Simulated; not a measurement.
**Geometry relaxation, with input and output: WH$_{6}$Cl$_{2}$O**

WH$_{6}$Cl$_{2}$O, computed with RKS PBE0/def2-SVP.

It belongs to a series of runs on one base structure; here: end point A relaxed. Figures and captions count atoms from 1; the log counts them from 0 in places.

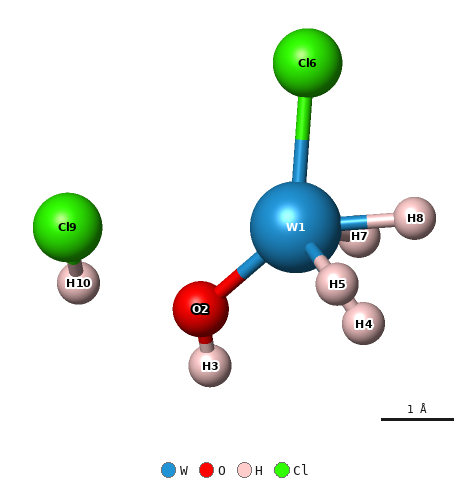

Fig. 1: The input geometry (ball-and-stick view, seen at a tilt; atoms are numbered from 1 in the order of the input). Sticks mark near contacts.

Input file
```yaml
crystal:
  periodic: [false, false, false]
  atoms:
    - { symbol: W, position_ang: [-0.494091, -0.008197, 0.076622] }
    - { symbol: O, position_ang: [-0.309842, -0.016311, 1.987852] }
    - { symbol: H, position_ang: [0.415036, -0.362884, 2.521406] }
    - { symbol: H, position_ang: [1.148771, -0.247512, 0.179869] }
    - { symbol: H, position_ang: [0.473218, 1.242034, -0.49881] }
    - { symbol: Cl, position_ang: [-2.277782, -0.537524, -1.268494] }
    - { symbol: H, position_ang: [0.125554, -1.542772, 0.052757] }
    - { symbol: H, position_ang: [0.35058, -0.485523, -1.273769] }
    - { symbol: Cl, position_ang: [-2.328588, 2.543392, 1.797711] }
    - { symbol: H, position_ang: [-1.597157, 1.694996, 2.526356] }
basis:
  gaussian: { orbitals: def2-SVP }
hamiltonian:
  xc: pbe0
relax:
  f_tol: 0.03
  max_steps: 50
output:
  orbitals: {}
```

Run on 2 threads of Arm Neoverse V1, 24 GiB of memory available, shared host.

Launched with:
```bash
dft run input.yaml --threads 2 --pin off --max-ram 3072MiB --backend cpu --events-out ev --progress --plain --runs-dir out
```

What the program printed
```
The last accepted step is kept in [file] (removed where the run ends without a failure and the disk answers)
Engine: dft, aarch64-unknown-linux-gnu
Functional definition: PBE0
  parameter a = 0.25
  parameter kappa = 0.804
  parameter beta = 0.06672455060314922
  exchange = (1 - a)*pbe_x(kappa = kappa, mu = beta*pi^2/3) + a*exact_x
  correlation = pbe_c(beta = beta)
1166 factors; integrals over basis functions are off by at most 5.2e-4 eV
mean field evaluation 1: about -28991.7166 eV, gradient 4.7e1 eV
mean field evaluation 2: about -28969.5696 eV, gradient 1.2e2 eV
mean field evaluation 4: about -28995.9058 eV, gradient 6.2e0 eV
mean field evaluation 8: about -28996.0568 eV, gradient 6.3e-1 eV
mean field evaluation 16: about -28996.0579 eV, gradient 9.8e-5 eV
mean field -28996.05786000 eV, -1065.5854721212 hartree, gradient 3.3e-5 eV, S^2 0.000000; 0 other end points of the search recorded, 0 dependent functions left out
the calculation of the forces begins
reference -28996.05790697 eV, -1065.5854738473 hartree; 31, 31 occupied and 81, 81 virtual orbitals, 1166 factors
relax step   1: F+E_penalty+E_count = -28996.05786000 eV  Δ(F+E_penalty+E_count) = +0.000e0 eV  max|allowed force component| = 8.970e-1 eV/Å  Δτ_max = 0.0000 Å  (31 SCF iters, accepted)
these checks for a lower state are left out or cut short: starts, cluster_reference, orbital_swaps, neighbouring_geometries, increment
1166 factors; integrals over basis functions are off by at most 5.6e-4 eV
mean field -28996.13446482 eV, -1065.5882872962 hartree, gradient 2.1e-5 eV, S^2 0.000000; 0 other end points of the search recorded, 0 dependent functions left out
the calculation of the forces begins
reference -28996.13451173 eV, -1065.5882890203 hartree; 31, 31 occupied and 81, 81 virtual orbitals, 1166 factors
relax step   2: F+E_penalty+E_count = -28996.13446482 eV  Δ(F+E_penalty+E_count) = -7.660e-2 eV  max|allowed force component| = 4.652e-1 eV/Å  Δτ_max = 0.1970 Å  (34 SCF iters, accepted)
these checks for a lower state are left out or cut short: starts, cluster_reference, orbital_swaps, neighbouring_geometries, increment
1166 factors; integrals over basis functions are off by at most 5.4e-4 eV
mean field evaluation 32: about -28996.1930 eV, gradient 1.8e-5 eV
mean field -28996.19301113 eV, -1065.5904388335 hartree, gradient 1.9e-5 eV, S^2 0.000000; 0 other end points of the search recorded, 0 dependent functions left out
the calculation of the forces begins
reference -28996.19305809 eV, -1065.5904405594 hartree; 31, 31 occupied and 81, 81 virtual orbitals, 1166 factors
relax step   3: F+E_penalty+E_count = -28996.19301113 eV  Δ(F+E_penalty+E_count) = -5.855e-2 eV  max|allowed force component| = 6.012e-1 eV/Å  Δτ_max = 0.1951 Å  (34 SCF iters, accepted)
these checks for a lower state are left out or cut short: starts, cluster_reference, orbital_swaps, neighbouring_geometries, increment
1166 factors; integrals over basis functions are off by at most 6.2e-4 eV
mean field -28996.22486992 eV, -1065.5916096225 hartree, gradient 1.7e-5 eV, S^2 0.000000; 0 other end points of the search recorded, 0 dependent functions left out
the calculation of the forces begins
reference -28996.22491726 eV, -1065.5916113621 hartree; 31, 31 occupied and 81, 81 virtual orbitals, 1166 factors
relax step   4: F+E_penalty+E_count = -28996.22486992 eV  Δ(F+E_penalty+E_count) = -3.186e-2 eV  max|allowed force component| = 5.916e-1 eV/Å  Δτ_max = 0.1951 Å  (33 SCF iters, accepted)
these checks for a lower state are left out or cut short: starts, cluster_reference, orbital_swaps, neighbouring_geometries, increment
1167 factors; integrals over basis functions are off by at most 5.5e-4 eV
mean field -28996.22120604 eV, -1065.5914749774 hartree, gradient 2.0e-5 eV, S^2 0.000000; 0 other end points of the search recorded, 0 dependent functions left out
the calculation of the forces begins
reference -28996.22125323 eV, -1065.5914767116 hartree; 31, 31 occupied and 81, 81 virtual orbitals, 1167 factors
relax step   5: F+E_penalty+E_count = -28996.22120604 eV  Δ(F+E_penalty+E_count) = +3.664e-3 eV  max|allowed force component| = 4.279e-1 eV/Å  Δτ_max = 0.0414 Å  (35 SCF iters, rejected (line search))
these checks for a lower state are left out or cut short: starts, cluster_reference, orbital_swaps, neighbouring_geometries, increment
1166 factors; integrals over basis functions are off by at most 5.8e-4 eV
mean field -28996.23247236 eV, -1065.5918890070 hartree, gradient 2.3e-5 eV, S^2 0.000000; 0 other end points of the search recorded, 0 dependent functions left out
the calculation of the forces begins
reference -28996.23251966 eV, -1065.5918907451 hartree; 31, 31 occupied and 81, 81 virtual orbitals, 1166 factors
relax step   6: F+E_penalty+E_count = -28996.23247236 eV  Δ(F+E_penalty+E_count) = -7.602e-3 eV  max|allowed force component| = 9.665e-2 eV/Å  Δτ_max = 0.0201 Å  (34 SCF iters, accepted)
these checks for a lower state are left out or cut short: starts, cluster_reference, orbital_swaps, neighbouring_geometries, increment
1166 factors; integrals over basis functions are off by at most 6.0e-4 eV
mean field -28996.23221009 eV, -1065.5918793688 hartree, gradient 1.8e-5 eV, S^2 0.000000; 0 other end points of the search recorded, 0 dependent functions left out
the calculation of the forces begins
reference -28996.23225735 eV, -1065.5918811056 hartree; 31, 31 occupied and 81, 81 virtual orbitals, 1166 factors
relax step   7: F+E_penalty+E_count = -28996.23221009 eV  Δ(F+E_penalty+E_count) = +2.623e-4 eV  max|allowed force component| = 1.390e-1 eV/Å  Δτ_max = 0.0265 Å  (35 SCF iters, rejected (line search))
these checks for a lower state are left out or cut short: starts, cluster_reference, orbital_swaps, neighbouring_geometries, increment
1166 factors; integrals over basis functions are off by at most 5.9e-4 eV
mean field evaluation 64: about -28996.2332 eV, gradient 2.2e-1 eV
mean field -28996.23334804 eV, -1065.5919211877 hartree, gradient 2.0e-5 eV, S^2 0.000000; 0 other end points of the search recorded, 0 dependent functions left out
the calculation of the forces begins
reference -28996.23339532 eV, -1065.5919229253 hartree; 31, 31 occupied and 81, 81 virtual orbitals, 1166 factors
relax step   8: F+E_penalty+E_count = -28996.23334804 eV  Δ(F+E_penalty+E_count) = -8.757e-4 eV  max|allowed force component| = 2.256e-2 eV/Å  Δτ_max = 0.0126 Å  (36 SCF iters, accepted)
```

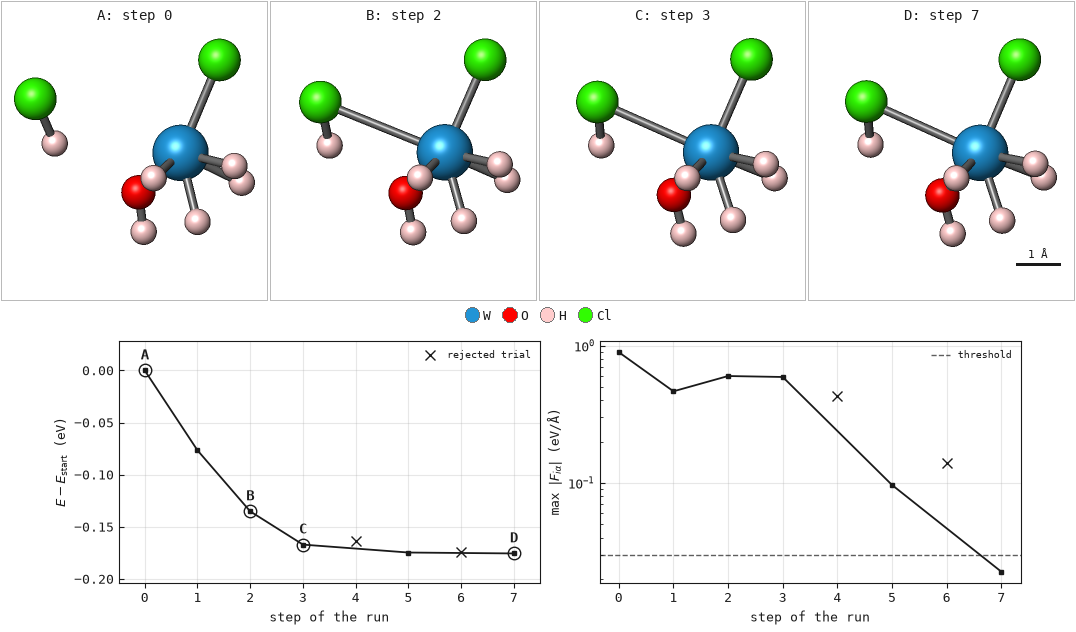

Fig. 2: Frames of the relaxation (ball-and-stick view, seen at a tilt) above the curves, on which the letters mark them (the first geometry is step 0 here and step 1 in the log).

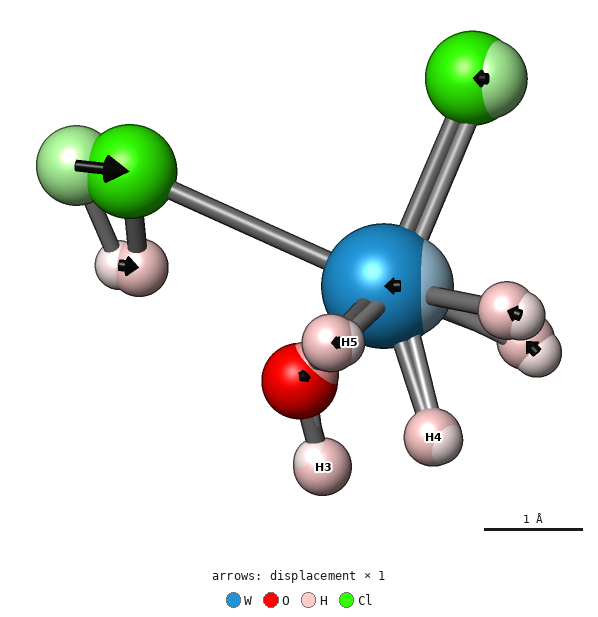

Fig. 3: Start (faint) and end (solid) with the displacements as black arrows, at true length (ball-and-stick view, seen at a tilt). The two geometries are laid on each other by the best rigid fit. The largest move after the best rigid fit is that of Cl9, 0.58 Å. Largest moves by element: Cl 0.58 Å, H 0.21 Å, W 0.17 Å, O 0.10 Å. Among the contacts that change: W1–Cl9 3.583 → 2.876 Å, Cl9–H10 1.336 → 1.306 Å, W1–Cl6 2.296 → 2.307 Å, W1–O2 1.920 → 1.916 Å. Among the angles that change: Cl6–W1–H7 93.9° → 88.6°, H4–W1–Cl6 140.4° → 137.0°, O2–W1–H5 106.8° → 109.4°. The energy falls by 0.175 eV in 7 geometry steps. Largest force component: 0.9 eV/Å at the start, 0.023 eV/Å at the end. The line search rejected the trial steps at points 4, 6 (counted from 0) and went back. (Atoms are counted from 1 in the order of the input.)

```
1166 factors; integrals over basis functions are off by at most 5.9e-4 eV
mean field -28996.23334804 eV, -1065.5919211877 hartree, gradient 2.0e-5 eV, S^2 0.000000; 1 other end points of the search recorded, 0 dependent functions left out
the calculation of the forces begins
reference -28996.23339532 eV, -1065.5919229253 hartree; 31, 31 occupied and 81, 81 virtual orbitals, 1166 factors
Total energy: -28996.23339532 eV, -1065.5919229253 hartree
Atom 0 at    -0.523855     0.125494     0.175874 Å, force     0.002481     0.011068     0.019842 eV/Å
Atom 1 at    -0.265378     0.023065     2.071182 Å, force    -0.005118     0.006096     0.013611 eV/Å
Atom 2 at     0.452729    -0.417412     2.537563 Å, force     0.009705    -0.008014    -0.017195 eV/Å
Atom 3 at     1.099377    -0.223204     0.231945 Å, force     0.002170    -0.003265     0.000493 eV/Å
Atom 4 at     0.468888     1.332178    -0.459158 Å, force     0.003716    -0.000232    -0.003030 eV/Å
Atom 5 at    -2.328293    -0.447072    -1.142301 Å, force    -0.013506    -0.006330    -0.012582 eV/Å
Atom 6 at    -0.009661    -1.451354     0.086885 Å, force    -0.000015     0.002455     0.000512 eV/Å
Atom 7 at     0.271506    -0.385093    -1.189588 Å, force     0.007044    -0.004619    -0.000236 eV/Å
Atom 8 at    -2.133632     2.168057     1.404646 Å, force     0.009180    -0.008442     0.021149 eV/Å
Atom 9 at    -1.525982     1.555040     2.384452 Å, force    -0.015657     0.011283    -0.022563 eV/Å
Dipole moment:     0.096870     0.189536     0.781989 e Å
```

Trajectory as extended XYZ (Å, eV, eV/Å), 8 frames, from step=1 to step=8
```
10
Properties=species:S:1:pos:R:3:forces:R:3 step=1 energy=-28996.05786
W    -0.4941   -0.0082    0.0766   -0.0198   0.1553   0.7127
O    -0.3098   -0.0163    1.9879   -0.0852   0.0553  -0.5466
H     0.4150   -0.3629    2.5214   -0.0164   0.0156  -0.0277
H     1.1488   -0.2475    0.1799    0.0010  -0.0055   0.0076
H     0.4732    1.2420   -0.4988    0.0125  -0.0059  -0.0169
Cl   -2.2778   -0.5375   -1.2685   -0.0009  -0.0012  -0.0048
H     0.1256   -1.5428    0.0528   -0.0133  -0.0032  -0.0045
H     0.3506   -0.4855   -1.2738   -0.0156   0.0076  -0.0031
Cl   -2.3286    2.5434    1.7977    0.7401  -0.8970   0.5352
H    -1.5972    1.6950    2.5264   -0.6024   0.6790  -0.6519
10
Properties=species:S:1:pos:R:3:forces:R:3 step=2 energy=-28996.13446
W    -0.5130    0.0278    0.1048    0.0734   0.1544  -0.0802
O    -0.3228    0.0149    1.9943    0.1148  -0.0625   0.1526
H     0.4007   -0.3455    2.5203   -0.0221   0.0007  -0.0131
H     1.1295   -0.2333    0.1971   -0.0478   0.0115   0.0426
H     0.4714    1.2547   -0.4931   -0.0268   0.0345   0.0112
Cl   -2.2861   -0.5159   -1.2504   -0.0591  -0.0076  -0.0071
H     0.0997   -1.5128    0.0669   -0.0796   0.0087   0.0350
H     0.3237   -0.4619   -1.2499   -0.0263   0.0174   0.0338
Cl   -2.2362    2.4079    1.6886    0.3676  -0.4652   0.2647
H    -1.5613    1.6438    2.5229   -0.2941   0.3082  -0.4395
10
Properties=species:S:1:pos:R:3:forces:R:3 step=3 energy=-28996.19301
W    -0.5272    0.0740    0.1419    0.0657   0.0752  -0.4720
O    -0.3005    0.0168    2.0175    0.1423  -0.0579   0.6012
H     0.4258   -0.3706    2.5202   -0.0475  -0.0029  -0.0431
H     1.1109   -0.2136    0.2283   -0.0643  -0.0057  -0.0194
H     0.4562    1.2944   -0.4718    0.0113   0.0292   0.0034
Cl   -2.2991   -0.4840   -1.2161   -0.0818  -0.0086   0.0107
H     0.0428   -1.4852    0.0932   -0.0383   0.0367  -0.0083
H     0.2931   -0.4289   -1.2197   -0.0221   0.0414   0.0796
Cl   -2.1694    2.2859    1.5519    0.1619  -0.2269   0.0655
H    -1.5269    1.5908    2.4562   -0.1272   0.1194  -0.2176
10
Properties=species:S:1:pos:R:3:forces:R:3 step=4 energy=-28996.22487
W    -0.5390    0.1205    0.1835    0.2705  -0.1079  -0.5916
O    -0.2735    0.0145    2.0614    0.1196  -0.0310   0.5282
H     0.4502   -0.4109    2.5370   -0.0712   0.0195  -0.0817
H     1.0895   -0.2150    0.2214   -0.0521   0.0277   0.0817
H     0.4571    1.3238   -0.4496   -0.0295   0.0495   0.0210
Cl   -2.3279   -0.4526   -1.1621   -0.0229   0.0035   0.0302
H     0.0058   -1.4474    0.0928   -0.0695  -0.0092   0.0151
H     0.2739   -0.3829   -1.1779   -0.0918   0.0233  -0.0015
Cl   -2.1202    2.1689    1.4037    0.0292  -0.0452   0.1277
H    -1.5103    1.5609    2.3912   -0.0822   0.0698  -0.1290
10
Properties=species:S:1:pos:R:3:forces:R:3 step=5 energy=-28996.22121 accepted=F
W    -0.5152    0.1242    0.1791   -0.4279   0.1067   0.0618
O    -0.2538    0.0233    2.0708    0.0113  -0.0594   0.1083
H     0.4531   -0.4292    2.5449   -0.0102   0.0360  -0.0511
H     1.1084   -0.2122    0.2582    0.0386  -0.0738  -0.1653
H     0.4571    1.3545   -0.4427    0.0797  -0.0658  -0.0430
Cl   -2.3247   -0.4443   -1.1424    0.0359   0.0084   0.0372
H    -0.0261   -1.4619    0.0914    0.1123   0.0360  -0.0330
H     0.2452   -0.3814   -1.2075    0.1883  -0.0288   0.0562
Cl   -2.1315    2.1458    1.3784    0.0673  -0.0308   0.1521
H    -1.5068    1.5609    2.3713   -0.0952   0.0714  -0.1232
10
Properties=species:S:1:pos:R:3:forces:R:3 step=6 energy=-28996.23247
W    -0.5262    0.1189    0.1766   -0.0144   0.0235  -0.0604
O    -0.2648    0.0173    2.0681   -0.0020   0.0057   0.0967
H     0.4547   -0.4153    2.5407   -0.0063  -0.0024  -0.0374
H     1.0991   -0.2189    0.2308    0.0021  -0.0074  -0.0047
H     0.4612    1.3344   -0.4497    0.0094  -0.0117  -0.0069
Cl   -2.3319   -0.4479   -1.1467    0.0151  -0.0041   0.0119
H    -0.0031   -1.4556    0.0892   -0.0014   0.0057  -0.0085
H     0.2703   -0.3848   -1.1918    0.0006  -0.0006   0.0069
Cl   -2.1274    2.1787    1.4022    0.0530  -0.0702   0.0921
H    -1.5263    1.5530    2.3821   -0.0561   0.0616  -0.0897
10
Properties=species:S:1:pos:R:3:forces:R:3 step=7 energy=-28996.23221 accepted=F
W    -0.5230    0.1297    0.1762    0.1207   0.0402   0.0205
O    -0.2638    0.0288    2.0707   -0.0198   0.0073   0.0446
H     0.4535   -0.4147    2.5347    0.0181  -0.0086  -0.0008
H     1.0995   -0.2213    0.2320    0.0058  -0.0206   0.0119
H     0.4765    1.3251   -0.4693   -0.0124   0.0173   0.0019
Cl   -2.3181   -0.4457   -1.1375   -0.1390  -0.0329  -0.0901
H    -0.0204   -1.4502    0.0860    0.0137   0.0038   0.0135
H     0.2719   -0.3875   -1.1863    0.0044  -0.0016  -0.0033
Cl   -2.1391    2.1735    1.4147   -0.0066   0.0051  -0.0295
H    -1.5313    1.5419    2.3803    0.0150  -0.0101   0.0314
10
Properties=species:S:1:pos:R:3:forces:R:3 step=8 energy=-28996.23335
W    -0.5239    0.1255    0.1759    0.0025   0.0111   0.0198
O    -0.2654    0.0231    2.0712   -0.0051   0.0061   0.0136
H     0.4527   -0.4174    2.5376    0.0097  -0.0080  -0.0172
H     1.0994   -0.2232    0.2319    0.0022  -0.0033   0.0005
H     0.4689    1.3322   -0.4592    0.0037  -0.0002  -0.0030
Cl   -2.3283   -0.4471   -1.1423   -0.0135  -0.0063  -0.0126
H    -0.0097   -1.4514    0.0869    0.0000   0.0025   0.0005
H     0.2715   -0.3851   -1.1896    0.0070  -0.0046  -0.0002
Cl   -2.1336    2.1681    1.4046    0.0092  -0.0084   0.0211
H    -1.5260    1.5550    2.3845   -0.0157   0.0113  -0.0226
```

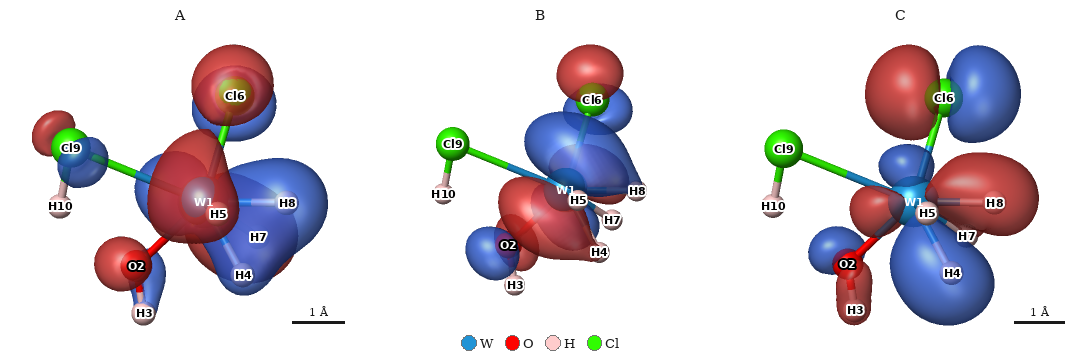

Fig. 4: Three frontier orbitals at ±0.1 Å⁻³ᐟ² (blue and red are the two phases). A is the HOMO−1 (−8.42 eV). It lies mainly on W1 (45 %), H7 (15 %), Cl6 (15 %) and H8 (10 %). C is the HOMO (−7.57 eV). It lies mainly on Cl6 (35 %), W1 (30 %), H4 (15 %) and H8 (10 %). B is the LUMO (−2.56 eV). By Hirshfeld shares it lies mainly on W1 (65 %), Cl6 (10 %) and O2 (10 %). The HOMO–LUMO gap is 5.01 eV between the orbital energies.

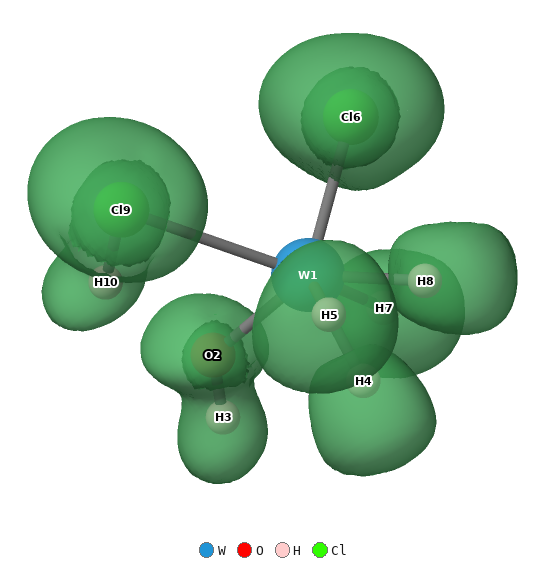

Fig. 5: Isosurface of the electron localisation function at 0.75 (green), seen at a tilt. Only the valence region is drawn (cores and ρ < 0.01 e/Å³ removed). Values along some short contacts: W–O (1.92 Å): the ELF peaks at about 0.85 in the valence shell of O, 0.6 Å from its nucleus, and drops to about 0.25 between the two atoms. W–Cl (2.31 Å): the ELF peaks at about 0.85 in the valence shell of Cl, 0.8 Å from its nucleus, and is about 0.35 at the midpoint.

Summary

```csv
quantity,value
outcome,converged
total energy,−28996.2334 eV
mean-field energy,−28996.2334 eV
largest force (length of the vector) at the end,0.030 eV/Å
wall time,35 s (CPU time 69 s)
peak memory,0.27 GiB
```
